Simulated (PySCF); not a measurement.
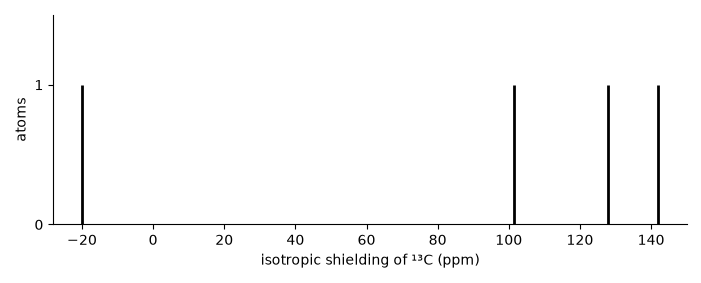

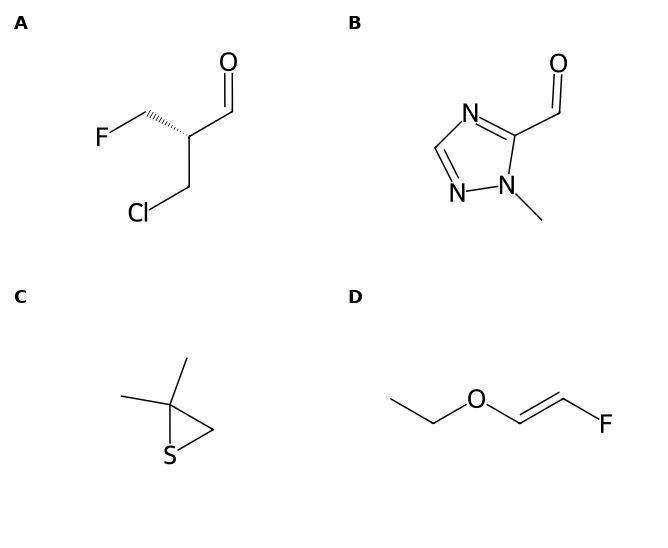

The sticks are computed shieldings of one of the molecules, for one fixed geometry (GFN2-xTB) with near-equal lines merged to their mean. Low shielding means a high chemical shift. Method: GIAO PBE0/pcSseg-1 NMR shielding, non-relativistic, gas phase (PySCF 2.14.0).

Which molecule gives this pattern?

A, `O=C[C@@H](CF)CCl`. Its 4 C atoms give lines at −20.0, 101.5, 127.9, 142.0 ppm.

Cost: 4 timed runs behind this (PBE0/pcSseg-1 NMR shielding; inputs of 13 atoms) needed 12 to 22 s of wall time each, on one thread (processor not recorded).
